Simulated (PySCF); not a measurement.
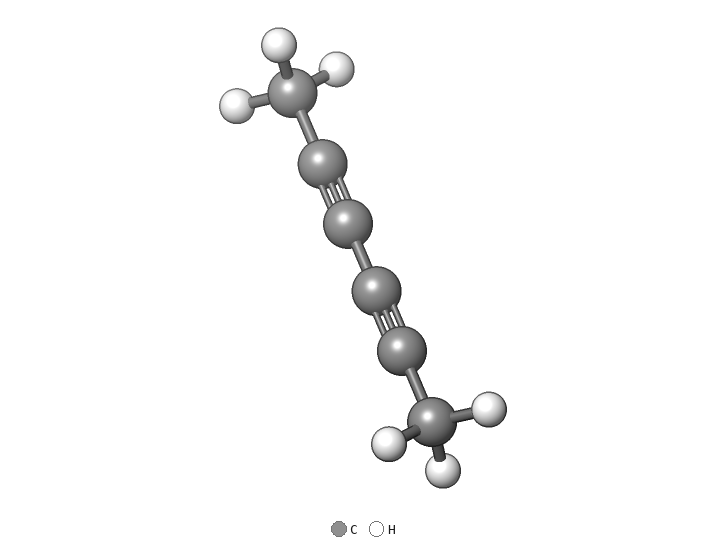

Simulated data, not a measurement (program: PySCF).

The picture shows a molecular structure as a ball-and-stick model.

Describe the molecule.

Formula C6H6. SMILES: `CC#CC#CC`. It has no ring. Among its groups: alkyne. Coordination: 2 C tetrahedral; 4 C linear.

Run time: the PBE0-D3(BJ)/def2-SVP geometry optimisation behind this (12 atoms in its input) needed 19 s of wall time on one thread (processor not recorded).
